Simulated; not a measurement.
## Run report: HF, geometry relaxation

- system: HF (F-43m, 2 atoms in the cell)
- method: DFT, r2SCAN+rVV10, plane waves, PAW, no spin polarisation

The structure was built on a prototype by a generator. The geometry comes from this level: PBEsol. Figures and captions count atoms from 1; the log counts them from 0 in places.

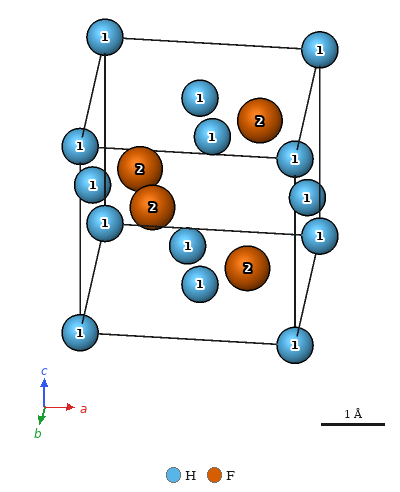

Fig. 1: The structure as given in the input (ball-and-stick view of the cell 4 times as large as that of the calculation, set on its symmetry axes, seen at an oblique angle; atoms are numbered from 1 in the order of the input).

**Results in brief**

- outcome: converged
- space group (tolerance 0.01 Å): F-43m (216)
- electrons treated: 8
- free energy: −824.3104 eV
- Fermi energy: 5.163 eV
- gap on the k-point mesh: 6.35 eV
- pressure: 0.03 GPa
- final volume: 10.27 Å³
- largest force (length of the vector) at the end: under 0.001 eV/Å
- final cell: a = 2.440 Å, b = 2.440 Å, c = 2.440 Å, α = 60.00°, β = 60.00°, γ = 60.00°
- hardware: 2 threads of Arm Neoverse V1, 24 GiB of memory available, shared host
- wall time: 4.7 s (CPU time 8.9 s)
- peak memory: 0.31 GiB

**The input**
```yaml
crystal:
  lattice:
    - [0.0, 1.7321555915, 1.7321555915]
    - [1.7321555915, 0.0, 1.7321555915]
    - [1.7321555915, 1.7321555915, 0.0]
  atoms:
    - { symbol: H, position: [0.0, 0.0, 0.0] }
    - { symbol: F, position: [0.75, 0.75, 0.75] }
kpoints:
  mp_grid: { grid: [12, 12, 12] }
hamiltonian:
  xc: r2scan
  dispersion: rvv10
scf:
  occupations: { method: fermi_dirac, width: 0.03 }
relax:
  f_tol: 0.01
  cell: {}
  max_steps: 120
output:
  write_density: true
  write_potential: true
  elf: true
  volumetric_format: npy
```

Command:
```bash
dft run input.yaml --threads 2 --pin off --max-ram 2211MiB --backend cpu --events-out ev --progress --plain --runs-dir out
```

**The program's output**
```
Engine: dft, aarch64-unknown-linux-gnu
Pseudopotentials: kind: paw
Pseudopotential: H, paw, valence charge 1, recommended cutoff 500 eV (meta_gga), H.paw
Pseudopotential: F, paw, valence charge 7, recommended cutoff 500 eV (meta_gga), F.paw
Functional definition: r2SCAN+rVV10
  parameter k0 = 0.174
  parameter k1 = 0.065
  parameter a1 = 4.9479
  exchange = r2scan_x(k0 = k0, k1 = k1, a1 = a1)
  correlation = r2scan_c + rvv10(11.95, 0.0093)
Crystal: 2 atoms, lattice volume = 10.394 Å³
Basis set: ecut = 500 eV, 259 PW (Γ), exchange–correlation on 80×80×80 points (64 copies of the dense FFT grid, shifted against one another)
Bands: 8, of which v1, the nominal top of the filled ones, is band 4 counted from 1 (3 counted from 0)
Symmetry: 24 space group operations
Space group: F-43m (ITA 216), of the structure as read, at distance tolerance 2.2e-5 Å
k-points: 72 of 1728 (time reversal used)
Non-local potential: H, projectors of the file, l = 0: 2, l = 1: 1
Non-local potential: F, projectors of the file, l = 0: 2, l = 1: 2, l = 2: 1
PAW form: soft (Blöchl's): semilocal exchange-correlation on the pseudo side does not see the compensation charge
rVV10 density: all electrons in the spheres
PAW frozen core: F, regenerated for the run's functional (the file was generated under x = pbe(κ = 0.804, μ = 0.2195149727645171), c = pbe(β = 0.06672455060314922))
PAW one-centre angular grid: H, 302 points (default); XC on 160 Gauss nodes
PAW one-centre angular grid: F, 302 points (default); XC on 160 Gauss nodes
Initial density: superposition of atomic densities (neutral atoms: chi_scale 0, normalization atom), corrected by the library's trained network
Initial wavefunctions: pseudopotential atomic-orbital guess
Functional: x = r2scan, c = r2scan + rvv10(b = 11.95, C = 0.0093); τ floored in thin density (d = 2e-4 eV/Å³)
SCF iter   1: F=—  HF=-824.295253 eV  |F-HF|=—  |Δ(HF+E_count)|=         —  Δρ=1.07e-2  dr2=8.51e-3  dr2_τ=2.89e-2  ethr=1.77e-3  ⟨swp⟩=5.9  Hψ=3901  notcnv=0
preconditioner: auto → none  [insulator: Δε(μ)=6.322 eV  Ē_g=29.148 eV  σ=0.030 eV  W_gap=1.00  n_scr=0 (ndim 8)  ℏωp=32.6 eV  f_vac=0.000  D(μ)=0.00/eV (n_scr^D=0)  ε∞_Penn≈2.2]
SCF iter   2: F=—  HF=-824.309032 eV  |F-HF|=—  |Δ(HF+E_count)|=   1.38e-2  Δρ=5.59e-3  dr2=1.01e-3  dr2_τ=2.85e-4  ethr=1.06e-4  ⟨swp⟩=2.8  Hψ=1753  notcnv=0
SCF iter   3: F=—  HF=-824.309371 eV  |F-HF|=—  |Δ(HF+E_count)|=   3.40e-4  Δρ=2.23e-3  dr2=2.21e-4  dr2_τ=3.50e-5  ethr=1.26e-5  ⟨swp⟩=3.0  Hψ=1024  notcnv=0
SCF iter   4: F=—  HF=-824.309645 eV  |F-HF|=—  |Δ(HF+E_count)|=   2.73e-4  Δρ=9.94e-5  dr2=3.15e-7  dr2_τ=1.12e-7  ethr=2.77e-6  ⟨swp⟩=2.1  Hψ=1046  notcnv=0
SCF iter   5: F=—  HF=-824.309646 eV  |F-HF|=—  |Δ(HF+E_count)|=   1.32e-6  Δρ=2.75e-5  dr2=1.90e-8  dr2_τ=6.72e-9  ethr=3.94e-9  ⟨swp⟩=2.1  Hψ=866  notcnv=0
SCF iter   6: F=-824.309646 eV  HF=-824.309646 eV  |F-HF|=4.14e-10  |Δ(HF+E_count)|=   7.00e-8  Δρ=2.30e-6  dr2=1.87e-10  dr2_τ=4.09e-11  ethr=2.38e-10  ⟨swp⟩=4.0  Hψ=2457  notcnv=0
SCF 1 converged in 6 iterations: F = -824.309646 eV  dr2 = 1.87e-10
  greatest PAW one-centre occupation: 0.935 electrons in one spin orbital (limit 2), on the F atom at site 1 (counted from 0), in its partial waves of l = 0
relax step   1: F+E_penalty+E_count = -824.30964622 eV  Δ(F+E_penalty+E_count) = +0.000e0 eV  max|allowed force component| = 2.573e-17 eV/Å  Δτ_max = 0.0000 Å  P = -1.877 GPa  Ω = 10.394 Å³  (6 SCF iters, dr2 threshold 1.00e-7 eV, accepted)
Crystal: 2 atoms, lattice volume = 10.317 Å³
rVV10 density: all electrons in the spheres
Initial density: handed on by an earlier stage of this run
Initial wavefunctions: those handed on with the density
iter 1 solved again at ethr=1.02e-6 eV; its pass at ethr=3.10e-3 eV (dr2=8.19e-5 eV) is discarded
SCF iter   1: F=—  HF=-824.309981 eV  |F-HF|=—  |Δ(HF+E_count)|=         —  Δρ=1.13e-3  dr2=8.22e-5  dr2_τ=4.22e-4  ethr=1.02e-6  ⟨swp⟩=1.7  Hψ=5020  notcnv=0
preconditioner: auto → none  [insulator: Δε(μ)=6.322 eV  Ē_g=29.137 eV  σ=0.030 eV  W_gap=1.00  n_scr=0 (ndim 8)  ℏωp=32.7 eV  f_vac=0.000  D(μ)=0.00/eV (n_scr^D=0)  ε∞_Penn≈2.3]
SCF iter   2: F=—  HF=-824.310360 eV  |F-HF|=—  |Δ(HF+E_count)|=   3.78e-4  Δρ=3.17e-4  dr2=4.69e-6  dr2_τ=1.69e-6  ethr=1.02e-6  ⟨swp⟩=2.0  Hψ=1151  notcnv=0
SCF iter   3: F=—  HF=-824.310361 eV  |F-HF|=—  |Δ(HF+E_count)|=   1.11e-6  Δρ=1.26e-4  dr2=1.02e-6  dr2_τ=1.01e-7  ethr=5.86e-8  ⟨swp⟩=1.3  Hψ=623  notcnv=0
SCF iter   4: F=-824.310361 eV  HF=-824.310361 eV  |F-HF|=7.91e-9  |Δ(HF+E_count)|=   2.41e-7  Δρ=2.94e-5  dr2=4.89e-8  dr2_τ=4.57e-9  ethr=2.50e-9  ⟨swp⟩=5.0  Hψ=2532  notcnv=0
SCF 2 converged in 4 iterations: F = -824.310361 eV  dr2 = 4.89e-8
relax step   2: F+E_penalty+E_count = -824.31036091 eV  Δ(F+E_penalty+E_count) = -7.147e-4 eV  max|allowed force component| = 3.347e-17 eV/Å  Δτ_max = 0.0000 Å  P = -0.685 GPa  Ω = 10.317 Å³  energy of the carried Pulay correction = +9.506e-5 eV  (4 SCF iters, dr2 threshold 2.00e-7 eV, accepted)
Crystal: 2 atoms, lattice volume = 10.273 Å³
rVV10 density: all electrons in the spheres
iter 1 solved again at ethr=3.42e-7 eV; its pass at ethr=3.10e-3 eV (dr2=2.74e-5 eV) is discarded
SCF iter   1: F=—  HF=-824.310382 eV  |F-HF|=—  |Δ(HF+E_count)|=         —  Δρ=6.43e-4  dr2=2.74e-5  dr2_τ=1.38e-4  ethr=3.42e-7  ⟨swp⟩=2.4  Hψ=4830  notcnv=0
preconditioner: auto → none  [insulator: Δε(μ)=6.355 eV  Ē_g=29.185 eV  σ=0.030 eV  W_gap=1.00  n_scr=0 (ndim 8)  ℏωp=32.8 eV  f_vac=0.000  D(μ)=0.00/eV (n_scr^D=0)  ε∞_Penn≈2.3]
SCF iter   2: F=—  HF=-824.310508 eV  |F-HF|=—  |Δ(HF+E_count)|=   1.26e-4  Δρ=1.91e-4  dr2=1.74e-6  dr2_τ=5.71e-7  ethr=3.42e-7  ⟨swp⟩=2.0  Hψ=1077  notcnv=0
SCF iter   3: F=—  HF=-824.310508 eV  |F-HF|=—  |Δ(HF+E_count)|=   4.25e-7  Δρ=7.69e-5  dr2=3.83e-7  dr2_τ=3.75e-8  ethr=2.50e-9  ⟨swp⟩=7.0  Hψ=2517  notcnv=0
SCF iter   4: F=-824.310508 eV  HF=-824.310508 eV  |F-HF|=8.80e-9  |Δ(HF+E_count)|=   8.40e-8  Δρ=2.67e-5  dr2=4.48e-8  dr2_τ=3.59e-9  ethr=2.50e-9  ⟨swp⟩=6.3  Hψ=2192  notcnv=0
SCF 3 converged in 4 iterations: F = -824.310508 eV  dr2 = 4.48e-8
relax step   3: F+E_penalty+E_count = -824.31050828 eV  Δ(F+E_penalty+E_count) = -1.474e-4 eV  max|allowed force component| = 1.561e-17 eV/Å  Δτ_max = 0.0000 Å  P = +0.012 GPa  Ω = 10.273 Å³  energy of the carried Pulay correction = +1.496e-4 eV  (4 SCF iters, dr2 threshold 2.00e-7 eV, accepted)
rVV10 density: all electrons in the spheres
Initial wavefunctions: pseudopotential atomic-orbital guess (no wavefunctions were taken with the density)
iter 1 solved again at ethr=1.06e-8 eV; its pass at ethr=3.10e-3 eV (dr2=8.51e-7 eV) is discarded
SCF iter   1: F=—  HF=-824.310368 eV  |F-HF|=—  |Δ(HF+E_count)|=         —  Δρ=5.98e-5  dr2=6.44e-8  dr2_τ=1.23e-7  ethr=1.06e-8  ⟨swp⟩=2.5  Hψ=5508  notcnv=0
preconditioner: auto → none  [insulator: Δε(μ)=6.347 eV  Ē_g=29.172 eV  σ=0.030 eV  W_gap=1.00  n_scr=0 (ndim 8)  ℏωp=32.8 eV  f_vac=0.000  D(μ)=0.00/eV (n_scr^D=0)  ε∞_Penn≈2.3]
SCF iter   2: F=—  HF=-824.310369 eV  |F-HF|=—  |Δ(HF+E_count)|=   3.16e-7  Δρ=3.01e-5  dr2=1.58e-8  dr2_τ=3.53e-8  ethr=8.05e-10  ⟨swp⟩=2.0  Hψ=864  notcnv=0
SCF iter   3: F=—  HF=-824.310369 eV  |F-HF|=—  |Δ(HF+E_count)|=   7.39e-8  Δρ=6.62e-6  dr2=2.32e-9  dr2_τ=3.99e-10  ethr=1.97e-10  ⟨swp⟩=2.2  Hψ=879  notcnv=0
SCF iter   4: F=—  HF=-824.310369 eV  |F-HF|=—  |Δ(HF+E_count)|=  4.15e-10  Δρ=8.51e-7  dr2=1.49e-11  dr2_τ=2.33e-11  ethr=1.00e-12  ⟨swp⟩=3.4  Hψ=2315  notcnv=0
SCF iter   5: F=-824.310369 eV  HF=-824.310369 eV  |F-HF|=2.27e-13  |Δ(HF+E_count)|=  3.92e-11  Δρ=9.68e-8  dr2=2.71e-13  dr2_τ=1.63e-13  ethr=1.00e-12  ⟨swp⟩=4.0  Hψ=1728  notcnv=0
SCF 4 converged in 5 iterations: F = -824.310369 eV  dr2 = 2.71e-13
relax step   4: F+E_penalty+E_count = -824.31036870 eV  Δ(F+E_penalty+E_count) = +1.396e-4 eV  max|allowed force component| = 1.128e-17 eV/Å  Δτ_max = 0.0000 Å  P = +0.027 GPa  Ω = 10.273 Å³  stress off target by 2.66e-2 GPa  SCF on the basis re-selected at this cell (its energy is not comparable with the rows above)  (5 SCF iters)
```

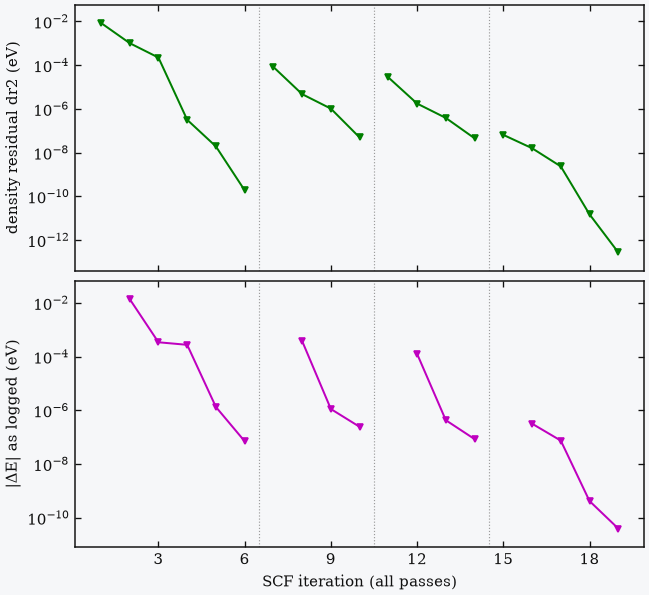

Fig. 2: Convergence of the self-consistent field: density residual dr2 and size of the energy change against the SCF iteration. The dotted lines part the SCF passes of the relaxation: geometry steps, rejected trials and re-solves on a re-selected basis. The passes take 6, 4, 4 and 5 iterations.

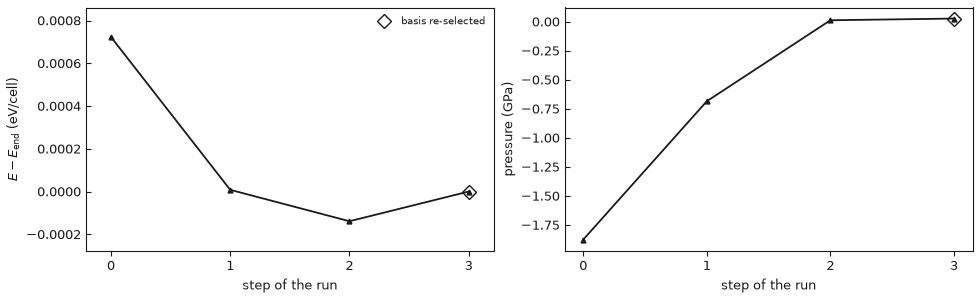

Fig. 3: Progress of the relaxation, step by step (the first geometry is step 0 here and step 1 in the log). The atoms keep their places relative to the cell (all moves are under 0.005 Å). Cell: a = b = c 3.464 → 3.451 Å (−0.4 %). Volume −1.2 %. The space group stays F-43m (No. 216). After 2 geometry steps the energy has fallen by 0.9 meV per cell of the calculation. All forces vanish by symmetry, so only the cell relaxes. The pressure goes from −1.88 to 0.03 GPa. A last SCF at the same geometry on a re-selected plane-wave basis shifts the energy by +0.1 meV per cell of the calculation.

```
basis re-selected at this cell: Δ(F+E_penalty+E_count) = +1.396e-4 eV, ΔP = +0.015 GPa vs the last step (what re-selecting the basis moved, of the pressure what is left beyond the Pulay correction that the steps carried, after the strain that the cell walked since its last selection, with what the two solves' SCF thresholds leave and, on support functions, any second-order correction that the steps lacked; it is no measure of the basis error at this ecutwfc). This SCF's stress stands 2.66e-2 GPa from its target on what of the cell is left free (relax.cell.stress_tol is 5.00e-2 GPa) and its largest allowed force component is 1.13e-17 eV/Å (relax.f_tol is 1.00e-2 eV/Å): within both
SCF converged after 5 iterations
Free energy (F): -824.310369 eV
Harris-Foulkes:  -824.310369 eV  (|F-HF|=2.27e-13)
Internal energy: -824.310369 eV  (E = F + TS)
E sigma→0 (E₀):  -824.310369 eV
Fermi energy:    5.163288 eV
--- Per-component energies (eV) ---
  E_band       = -45.152583
  E_kinetic    = 219.025786
  E_local      = -500.488023  (includes V_loc(G=0)·N_el)
  E_nonlocal   = 73.816717
  E_hartree    = 175.286431
  E_xc         = -87.065256
  E_vxc        = -127.551812  (∫ρ·V_xc dr)
  E_paw        = -203.132795  (= ΣΔE_a)
  E_vpaw       = -69.514582  (= ΣTr[D̂ρ^β])
  E_aug_tail   = 0.000527  (compensation charges beyond the density's cutoff)
  E_vtau       = 8.985940  (kinetic-family band-sum trace: ∫τ·v_τ [+ j·A + Jᵃ·Aᵃ] dr)
  E_ewald      = -501.722364
  E_core_change = -0.031392  (= ΣΔE_core)
  E_smearing   = -0.000000  (= −TS)
  E_closure    = 0.000000  (closes the sum)
  Σ components = -824.310369   (vs F -824.310369, Δ=0.00e0)
--- Forces (eV/Å), atoms counted from 1 ---
  atom   1  H     -0.00000000    -0.00000000    -0.00000000
  atom   2  F     -0.00000000    -0.00000000    -0.00000000
  max |Σ_I F_I| component: 2.83e-17 eV/Å
--- Stress (GPa, compression-positive) ---
        0.026647      -0.000000       0.000000
       -0.000000       0.026647       0.000000
        0.000000       0.000000       0.026647
  P = ⅓ Tr σ = 0.0266 GPa (0.266 kbar)
--- Band table (eV; the first three rows and the last of 72) ---
  k-point 0: bands = ["-22.3369", "1.9524", "1.9524", "1.9524", "8.2998", "26.9562", "33.0903", "33.0903"]
  k-point 1: bands = ["-22.2159", "1.2865", "1.9139", "1.9139", "8.8626", "25.7120", "33.2275", "33.2275"]
  k-point 2: bands = ["-21.8710", "-0.2010", "1.8111", "1.8111", "10.0049", "23.7882", "33.4035", "33.4035"]
  k-point 71: bands = ["-19.4127", "-3.6786", "-1.3263", "-0.1594", "13.9358", "20.1323", "25.9237", "31.0268"]
--- Relaxed structure (3 steps of the walk, 3 accepted, 1 SCFs on fresh bases) ---
  F+E_penalty+E_count = -824.31036870 eV   max|allowed force component| = 1.128e-17 eV/Å   (the final SCF, on the basis selected at the relaxed cell)
  cell:  # Å, volume = 10.2730 Å³
    - [-1.6878419858966638e-34, 1.725399335270889, 1.725399335270889]
    - [1.725399335270889, 4.426604453578044e-34, 1.725399335270889]
    - [1.725399335270889, 1.725399335270889, 6.241830740297098e-34]
  atoms:
    - { symbol: H, position: [9.728852936816737e-35, -4.1695084014928876e-35, -1.2508525204478666e-34] }
    - { symbol: F, position: [0.75, 0.75, 0.75] }
```

**File rho_z.tsv**
```
# z_ang	rho[e/angstrom^3]
# format = dft-planar-average/11
# lattice	-0.000000000	1.725399335	1.725399335
# lattice	1.725399335	0.000000000	1.725399335
# lattice	1.725399335	1.725399335	0.000000000
# sites	2
# site	1	-0.000000000	-0.000000000	0.000000000
# site	9	2.588099003	2.588099003	2.588099003
0.000000	6.404911e-1
0.122004	4.503489e-1
0.244008	3.198459e-1
0.366012	2.343215e-1
0.488017	1.838025e-1
0.610021	1.621215e-1
0.732025	1.661649e-1
0.854029	1.978074e-1
0.976033	2.626181e-1
1.098037	3.723778e-1
1.220042	5.472206e-1
1.342046	7.996064e-1
1.464050	1.109662e0
1.586054	1.420264e0
1.708058	1.657698e0
1.830062	1.760197e0
1.952067	1.699497e0
2.074071	1.492967e0
2.196075	1.200375e0
2.318079	8.973635e-1
```

**File v_z.tsv**
```
# z_ang	v_es[eV]	v_tot[eV]
# format = dft-planar-average/11
# xc	r2scan
# density_cutoff_ev	2500
# datasets	H=:simpson_from_first_knot:soft	F=:simpson_from_first_knot:soft:shift=0
# lattice	-0.000000000	1.725399335	1.725399335
# lattice	1.725399335	0.000000000	1.725399335
# lattice	1.725399335	1.725399335	0.000000000
# sites	2
# site	1	-0.000000000	-0.000000000	0.000000000
# site	9	2.588099003	2.588099003	2.588099003
0.000000	-1.324775e0	-1.449358e1
0.122004	1.256656e0	-1.059868e1
0.244008	3.853695e0	-6.533198e0
0.366012	5.697081e0	-3.394222e0
0.488017	7.007454e0	-1.259792e0
0.610021	7.845663e0	-2.262706e-1
0.732025	8.295677e0	1.141431e-1
0.854029	8.630086e0	1.423283e-1
0.976033	8.380115e0	-7.959892e-1
1.098037	6.976642e0	-3.182293e0
1.220042	4.838645e0	-6.487057e0
1.342046	2.588523e0	-9.925595e0
1.464050	4.770349e-1	-1.308781e1
1.586054	-1.296484e0	-1.567464e1
1.708058	-2.576588e0	-1.748866e1
1.830062	-3.328012e0	-1.858762e1
1.952067	-3.763675e0	-1.921019e1
2.074071	-4.068696e0	-1.951632e1
2.196075	-3.891668e0	-1.895197e1
2.318079	-3.035301e0	-1.726057e1
```

**Trajectory as extended XYZ (Å, eV, eV/Å), 4 frames, from step=1 to step=4**
```
2
Lattice="0.0000 1.7322 1.7322 1.7322 0.0000 1.7322 1.7322 1.7322 0.0000" Properties=species:S:1:pos:R:3:forces:R:3 step=1 energy=-824.30965 pressure_GPa=-1.88
H     0.0000    0.0000    0.0000    0.0000   0.0000   0.0000
F     2.5982    2.5982    2.5982    0.0000   0.0000   0.0000
2
Lattice="0.0000 1.7279 1.7279 1.7279 0.0000 1.7279 1.7279 1.7279 0.0000" Properties=species:S:1:pos:R:3:forces:R:3 step=2 energy=-824.31036 pressure_GPa=-0.69
H     0.0000    0.0000    0.0000    0.0000   0.0000   0.0000
F     2.5918    2.5918    2.5918    0.0000   0.0000   0.0000
2
Lattice="0.0000 1.7254 1.7254 1.7254 0.0000 1.7254 1.7254 1.7254 0.0000" Properties=species:S:1:pos:R:3:forces:R:3 step=3 energy=-824.31051 pressure_GPa=0.01
H     0.0000    0.0000    0.0000    0.0000   0.0000   0.0000
F     2.5881    2.5881    2.5881    0.0000   0.0000   0.0000
2
Lattice="0.0000 1.7254 1.7254 1.7254 0.0000 1.7254 1.7254 1.7254 0.0000" Properties=species:S:1:pos:R:3:forces:R:3 step=4 energy=-824.31037 pressure_GPa=0.03
H     0.0000    0.0000    0.0000    0.0000   0.0000   0.0000
F     2.5881    2.5881    2.5881    0.0000   0.0000   0.0000
```

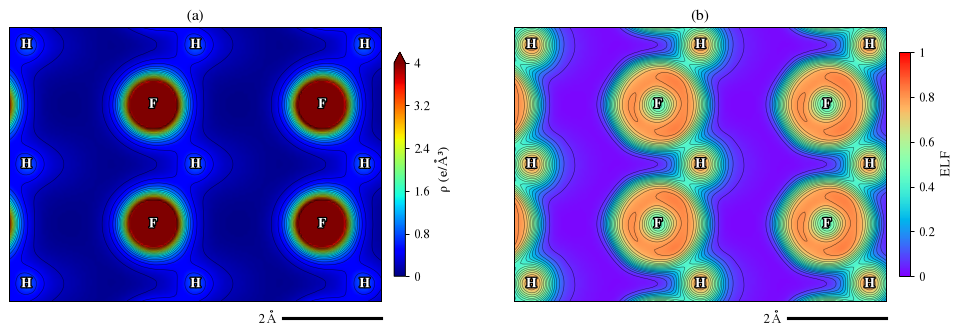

Fig. 4: (a) valence charge density (pseudo); (b) electron localisation function on the (011) plane of the conventional cell. Away from the nuclei the density in this plane falls to 0.04 e/Å³ at its lowest. Core electrons are frozen (PAW), so the fields are smoothed inside the atomic spheres.

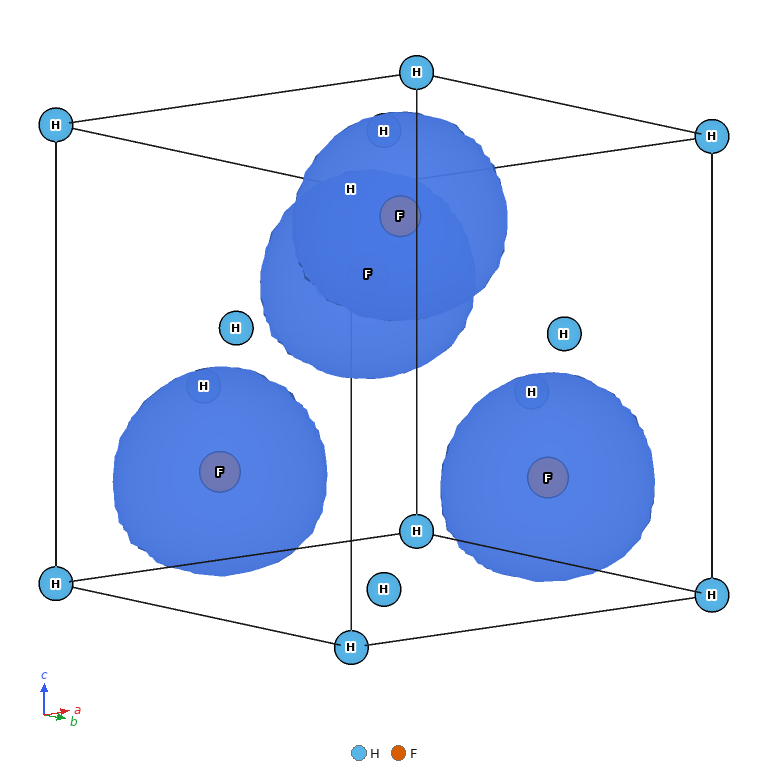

Fig. 5: Isosurface of the valence electron density at 0.8 e/Å³ (blue), seen at an oblique angle. Sticks mark near contacts. The outline is the cell set on symmetry axes. At this value the density breaks into separate islands; it holds about 75 % of the electrons treated as valence. It is pinched off along the F–H (1.49 Å) contacts. On the grid the lowest density along these lines, outside the cores, is 0.46 e/Å³ (F–H, 1.49 Å).
